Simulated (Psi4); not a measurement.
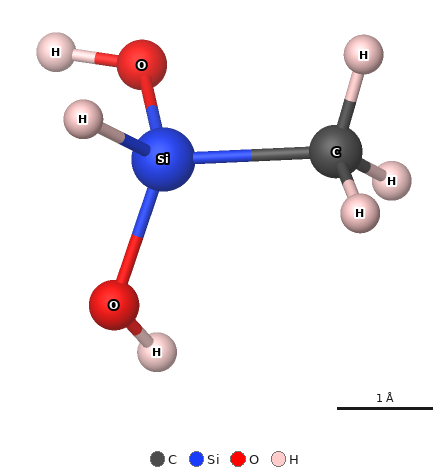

**Figure 1.** The starting structure (ball-and-stick view, seen at a tilt).

## CH₆O₂Si: molecular dynamics (part 1 of 2)

- system: CH₆O₂Si, SMILES C[SiH](O)O
- method: BLYP/6-31+G*, RKS (Psi4 1.11)

The geometry comes from this level: PBE0-D4/def2-TZVP.

**Output**
```
gradient() will perform analytic gradient computation.

   => Loading Basis Set <=

    Name: 6-31+G*
    Role: ORBITAL
    Keyword: BASIS

         ---------------------------------------------------------
                                   SCF
                              RKS Reference
                        1 Threads,   1525 MiB Core
         ---------------------------------------------------------

  ==> Geometry <==

    Molecular point group: c1
    Full point group: C1

    Geometry (in Angstrom), charge = 0, multiplicity = 1:

       Center              X                  Y                   Z               Mass
    ------------   -----------------  -----------------  -----------------  -----------------
         C           -1.708482044238     0.460744465763    -0.224955142456    12.000000000000
         SI           0.133476573344     0.310241644133     0.179365140043    27.976926534650
         O            0.250693806939    -1.087545469255     1.106842145604    15.994914619570
         O            1.032450993514     0.151350897847    -1.197351929448    15.994914619570
         H           -1.957827698435    -0.401492985370    -0.914684056084     1.007825032230
         H           -2.378115680734     0.494949200756     0.613443299428     1.007825032230
         H           -2.093152538923     1.199990597855    -0.930776029414     1.007825032230
         H            0.721922695366     1.292894841945     0.906020291453     1.007825032230
         H            1.207204103989    -1.363726307634     1.388313178960     1.007825032230
         H            0.772862564177    -0.462750353695    -1.926481935001     1.007825032230

  Running in c1 symmetry.

  Rotational constants: A =      0.21531  B =      0.19378  C =      0.11988 [cm^-1]
  Rotational constants: A =   6454.69462  B =   5809.31551  C =   3593.98891 [MHz]
  Nuclear repulsion =  181.813363590452298

  Charge       = 0
  Multiplicity = 1
  Electrons    = 42
  Nalpha       = 21
  Nbeta        = 21

  ==> Algorithm <==

  SCF Algorithm Type is DF.
  DIIS enabled.
  MOM disabled.
  Fractional occupation disabled.
  Guess Type is SAD.
  Energy threshold   = 1.00e-08
  Density threshold  = 1.00e-08
  Integral threshold = 1.00e-12

  ==> Primary Basis <==

  Basis Set: 6-31+G*
    Blend: 6-31+G*
    Number of shells: 46
    Number of basis functions: 92
    Number of Cartesian functions: 92
    Spherical Harmonics?: false
    Max angular momentum: 2

  ==> DFT Potential <==

   => LibXC <=

    Version 7.1.2

   => Composite Functional: BLYP <=

    BLYP GGA Exchange-Correlation Functional

    Deriv               =              1
    GGA                 =           TRUE
    Meta                =          FALSE

    Exchange Hybrid     =          FALSE
    MP2 Hybrid          =          FALSE

   => Exchange Functionals <=

    1.0000     XC_GGA_X_B88

   => Correlation Functionals <=

    1.0000     XC_GGA_C_LYP

   => LibXC Density Thresholds  <==

    XC_GGA_C_LYP:  1.00E-14
    XC_GGA_X_B88:  1.00E-15

   => Molecular Quadrature <=

    Radial Scheme          =       TREUTLER
    Pruning Scheme         =           NONE
    Nuclear Scheme         =       TREUTLER

    Blocking Scheme        =         OCTREE
    BS radius alpha        =              1
    Pruning alpha          =              1
    Radial Points          =             75
    Spherical Points       =            302
    Total Points           =         216909
    Total Blocks           =           1658
    Max Points             =            256
    Max Functions          =             91
    Weights Tolerance      =       1.00E-15

   => Loading Basis Set <=

    Name: (6-31+G* AUX)
    Role: JKFIT
    Keyword: DF_BASIS_SCF

  ==> Integral Setup <==

  DFHelper Memory: AOs need 0.043 GiB; user supplied 0.621 GiB.
  SCF_SUBTYPE=INCORE selected. In-core MEM_DF algorithm will be used.
  Using in-core AOs.

  ==> MemDFJK: Density-Fitted J/K Matrices <==

    J tasked:                   Yes
    K tasked:                    No
    wK tasked:                   No
    Memory [MiB]:               635
    Algorithm:                 Core
    Schwarz Cutoff:           1E-12
    Mask sparsity (%):       0.2127
    Fitting Condition:        1E-10

   => Auxiliary Basis Set <=

  Basis Set: (6-31+G* AUX)
    Blend: HEAVY-AUG-CC-PVDZ-JKFIT
    Number of shells: 178
    Number of basis functions: 603
    Number of Cartesian functions: 603
    Spherical Harmonics?: false
    Max angular momentum: 3

  Cached 100.0% of DFT collocation blocks in 0.497 [GiB].

  Minimum eigenvalue in the overlap matrix is 8.7052394104E-04.
  Reciprocal condition number of the overlap matrix is 9.6347900388E-05.
    Using symmetric orthogonalization.

  ==> Pre-Iterations <==

  SCF Guess: Superposition of Atomic Densities via on-the-fly atomic UHF (no occupation information).

   -------------------------
    Irrep   Nso     Nmo
   -------------------------
     A         92      92
   -------------------------
    Total      92      92
   -------------------------

  ==> Iterations <==

                           Total Energy        Delta E     RMS |[F,P]|

   @DF-RKS iter SAD:  -481.00965577931538   -4.81010e+02   0.00000e+00
   @DF-RKS iter   1:  -480.88616583975841    1.23490e-01   1.45229e-02 ADIIS/DIIS
   @DF-RKS iter   2:  -477.55314638058229    3.33302e+00   3.06258e-02 ADIIS/DIIS
   @DF-RKS iter   3:  -481.56271121661024   -4.00956e+00   4.54623e-03 ADIIS/DIIS
   @DF-RKS iter   4:  -481.61561318314671   -5.29020e-02   3.27070e-03 ADIIS/DIIS
   @DF-RKS iter   5:  -481.65774985546250   -4.21367e-02   4.04329e-04 ADIIS/DIIS
   @DF-RKS iter   6:  -481.65818801579223   -4.38160e-04   2.77493e-04 ADIIS/DIIS
   @DF-RKS iter   7:  -481.65842076943136   -2.32754e-04   7.77108e-05 DIIS
   @DF-RKS iter   8:  -481.65844165188565   -2.08825e-05   1.05648e-05 DIIS
   @DF-RKS iter   9:  -481.65844216761241   -5.15727e-07   2.66332e-06 DIIS
   @DF-RKS iter  10:  -481.65844219637751   -2.87651e-08   5.07548e-07 DIIS
   @DF-RKS iter  11:  -481.65844219752205   -1.14454e-09   8.18596e-08 DIIS
   @DF-RKS iter  12:  -481.65844219755053   -2.84786e-11   1.01687e-08 DIIS
   @DF-RKS iter  13:  -481.65844219755007    4.54747e-13   2.15944e-09 DIIS
  Energy and wave function converged.

  ==> Post-Iterations <==

   Electrons on quadrature grid:
      Ntotal   =   41.9999853207 ; deviation = -1.468e-05

    Orbital Energies [Eh]
    ---------------------

    Doubly Occupied:

       1A    -65.525254     2A    -18.809417     3A    -18.804510
       4A     -9.914162     5A     -5.087849     6A     -3.508728
       7A     -3.506798     8A     -3.505053     9A     -0.910929
      10A     -0.883641    11A     -0.628560    12A     -0.509238
      13A     -0.455074    14A     -0.380790    15A     -0.369603
      16A     -0.340144    17A     -0.323596    18A     -0.317488
      19A     -0.271410    20A     -0.269234    21A     -0.252464

    Virtual:

      22A     -0.029068    23A     -0.014774    24A     -0.000928
      25A      0.022681    26A      0.047946    27A      0.053156
      28A      0.064968    29A      0.069136    30A      0.091462
      31A      0.100299    32A      0.108089    33A      0.119217
      34A      0.139763    35A      0.146432    36A      0.153494
      37A      0.163029    38A      0.188823    39A      0.197476
      40A      0.224968    41A      0.231934    42A      0.255867
      43A      0.267238    44A      0.280489    45A      0.303546
      46A      0.328698    47A      0.354997    48A      0.386845
      49A      0.406007    50A      0.485639    51A      0.555828
      52A      0.586721    53A      0.640801    54A      0.708632
      55A      0.717853    56A      0.767196    57A      0.860759
      58A      0.874787    59A      0.907301    60A      0.933646
      61A      0.944608    62A      0.972973    63A      1.069405
      64A      1.122272    65A      1.130843    66A      1.152958
      67A      1.166655    68A      1.190222    69A      1.227148
      70A      1.276233    71A      1.309341    72A      1.465195
      73A      1.515898    74A      1.639860    75A      1.678510
      76A      1.700426    77A      1.712475    78A      1.775793
      79A      1.796550    80A      1.889143    81A      2.005036
      82A      2.092857    83A      2.176065    84A      2.225096
      85A      2.297444    86A      2.361960    87A      2.530321
      88A      2.625965    89A      2.949626    90A      3.853635
      91A      3.881522    92A      4.133808

    Final Occupation by Irrep:
              A
    DOCC [    21 ]
    NA   [    21 ]
    NB   [    21 ]

  @DF-RKS Final Energy:  -481.65844219755007

   => Energetics <=

    Nuclear Repulsion Energy =            181.8133635904522976
    One-Electron Energy =               -1025.0563078897034757
    Two-Electron Energy =                 407.3019897102494724
    DFT Exchange-Correlation Energy =     -45.7174876085484243
    Empirical Dispersion Energy =           0.0000000000000000
    VV10 Nonlocal Energy =                  0.0000000000000000
    Total Energy =                       -481.6584421975500732

Computation Completed

Properties will be evaluated at   0.000000,   0.000000,   0.000000 [a0]

Properties computed using the SCF density matrix

 Multipole Moments:

 ------------------------------------------------------------------------------------
     Multipole            Electronic (a.u.)      Nuclear  (a.u.)        Total (a.u.)
 ------------------------------------------------------------------------------------

 L = 1.  Multiply by 2.5417464519 to convert [e a0] to [Debye]
 Dipole X            :          3.4318345           -3.4849732           -0.0531387
 Dipole Y            :         -0.8158912            0.7146155           -0.1012757
 Dipole Z            :          0.4988185           -0.8066531           -0.3078346
 Magnitude           :                                                    0.3283940

 ------------------------------------------------------------------------------------

	total time  =          7 seconds =       0.12 minutes

         ------------------------------------------------------------
                                   SCF GRAD
         ------------------------------------------------------------

  ==> Geometry <==

    Molecular point group: c1
    Full point group: C1

    Geometry (in Angstrom), charge = 0, multiplicity = 1:

       Center              X                  Y                   Z               Mass
    ------------   -----------------  -----------------  -----------------  -----------------
         C           -1.708482044238     0.460744465763    -0.224955142456    12.000000000000
         SI           0.133476573344     0.310241644133     0.179365140043    27.976926534650
         O            0.250693806939    -1.087545469255     1.106842145604    15.994914619570
         O            1.032450993514     0.151350897847    -1.197351929448    15.994914619570
         H           -1.957827698435    -0.401492985370    -0.914684056084     1.007825032230
         H           -2.378115680734     0.494949200756     0.613443299428     1.007825032230
         H           -2.093152538923     1.199990597855    -0.930776029414     1.007825032230
         H            0.721922695366     1.292894841945     0.906020291453     1.007825032230
         H            1.207204103989    -1.363726307634     1.388313178960     1.007825032230
         H            0.772862564177    -0.462750353695    -1.926481935001     1.007825032230

  Nuclear repulsion =  181.813363590452298

  ==> Basis Set <==

  Basis Set: 6-31+G*
    Blend: 6-31+G*
    Number of shells: 46
    Number of basis functions: 92
    Number of Cartesian functions: 92
    Spherical Harmonics?: false
    Max angular momentum: 2

  ==> DFJKGrad: Density-Fitted SCF Gradients <==

    Gradient:                    1
    J tasked:                  Yes
    K tasked:                   No
    wK tasked:                  No
    Integrals threads:           1
    Memory [MiB]:             1144
    Schwarz Cutoff:          1E-12
    Fitting Condition:       1E-10

   => Auxiliary Basis Set <=

  Basis Set: (6-31+G* AUX)
    Blend: HEAVY-AUG-CC-PVDZ-JKFIT
    Number of shells: 178
    Number of basis functions: 603
    Number of Cartesian functions: 603
    Spherical Harmonics?: false
    Max angular momentum: 3

  ==> DFT Potential <==

   => LibXC <=

    Version 7.1.2

   => Composite Functional: BLYP <=

    BLYP GGA Exchange-Correlation Functional

    Deriv               =              1
    GGA                 =           TRUE
    Meta                =          FALSE

    Exchange Hybrid     =          FALSE
    MP2 Hybrid          =          FALSE

   => Exchange Functionals <=

    1.0000     XC_GGA_X_B88

   => Correlation Functionals <=

    1.0000     XC_GGA_C_LYP

   => LibXC Density Thresholds  <==

    XC_GGA_C_LYP:  1.00E-14
    XC_GGA_X_B88:  1.00E-15

   => Molecular Quadrature <=

    Radial Scheme          =       TREUTLER
    Pruning Scheme         =           NONE
    Nuclear Scheme         =       TREUTLER

    Blocking Scheme        =         OCTREE
    BS radius alpha        =              1
    Pruning alpha          =              1
    Radial Points          =             75
    Spherical Points       =            302
    Total Points           =         216909
    Total Blocks           =           1658
    Max Points             =            256
    Max Functions          =             91
    Weights Tolerance      =       1.00E-15

  -Total Gradient:
     Atom            X                  Y                   Z
    ------   -----------------  -----------------  -----------------
       1       -0.000721300983     0.015973750241     0.034027334613
       2        0.038101600633     0.041786219581     0.021332538534
       3       -0.033668005142     0.020688969051    -0.016382520356
       4       -0.012184194121     0.002171584765     0.026078955323
       5       -0.002562419217     0.005057328933    -0.020823875075
       6        0.010088877754     0.006723418209    -0.016447717855
       7       -0.011158924195    -0.023294771402    -0.001228160918
       8       -0.026065777716    -0.049892830804    -0.028266707430
       9        0.039159313966    -0.012795694525     0.011865674806
      10       -0.000985412397    -0.006407135102    -0.009931787238

	total time  =          1 seconds =       0.02 minutes
```

**Standard output**
```
step   0  Epot  -13107.069583  Ekin  1.569923  Etot  -13105.499660 eV  T  1214.5 K
step   1  Epot  -13107.062735  Ekin  1.563088  Etot  -13105.499647 eV  T  1209.3 K
step   2  Epot  -13107.039977  Ekin  1.540447  Etot  -13105.499530 eV  T  1191.7 K
step   3  Epot  -13107.002975  Ekin  1.503647  Etot  -13105.499328 eV  T  1163.3 K
step   4  Epot  -13106.954473  Ekin  1.455408  Etot  -13105.499065 eV  T  1126.0 K
step   5  Epot  -13106.898003  Ekin  1.399233  Etot  -13105.498769 eV  T  1082.5 K
step   6  Epot  -13106.837541  Ekin  1.339072  Etot  -13105.498469 eV  T  1036.0 K
step   7  Epot  -13106.777150  Ekin  1.278959  Etot  -13105.498191 eV  T   989.4 K
step   8  Epot  -13106.720635  Ekin  1.222679  Etot  -13105.497956 eV  T   945.9 K
step   9  Epot  -13106.671245  Ekin  1.173463  Etot  -13105.497782 eV  T   907.8 K
step  10  Epot  -13106.631430  Ekin  1.133749  Etot  -13105.497681 eV  T   877.1 K
step  11  Epot  -13106.602688  Ekin  1.105031  Etot  -13105.497657 eV  T   854.9 K
step  12  Epot  -13106.585493  Ekin  1.087787  Etot  -13105.497706 eV  T   841.5 K
step  13  Epot  -13106.579328  Ekin  1.081508  Etot  -13105.497820 eV  T   836.7 K
step  14  Epot  -13106.582797  Ekin  1.084810  Etot  -13105.497986 eV  T   839.2 K
step  15  Epot  -13106.593803  Ekin  1.095615  Etot  -13105.498188 eV  T   847.6 K
```

**Trajectory as extended XYZ (Å, eV, eV/Å), 16 frames, from step=0 to step=15**
```
10
Properties=species:S:1:pos:R:3:forces:R:3 step=0 energy=-13107.06969
C    -1.2930    0.3478   -0.1464   -0.1239   0.0104  -0.0120
Si    0.5175    0.1800    0.2068   -0.3836   0.9922   0.3660
O     0.6504   -1.1560    1.1608   -0.6977  -0.8064   0.4342
O     1.4250    0.0585   -1.1616    0.9464   0.5896  -0.4587
H    -1.6811   -0.5498   -0.6356   -0.1743  -0.2955  -0.1658
H    -1.8534    0.4891    0.7808   -0.2280   0.0446   0.3022
H    -1.4844    1.2038   -0.7974   -0.0928   0.2876  -0.2215
H     1.0886    1.3699    0.8847    0.0972   0.1496   0.0685
H     1.5215   -1.3669    1.4998    0.8464  -0.2733   0.3743
H     1.1921   -0.6276   -1.7889   -0.1791  -0.6790  -0.6764
```

The Psi4 run behind this (10 atoms in its input) needed 2.2 min of wall time on one thread of AMD EPYC 7R43 (Zen 3). The host was shared with other jobs.
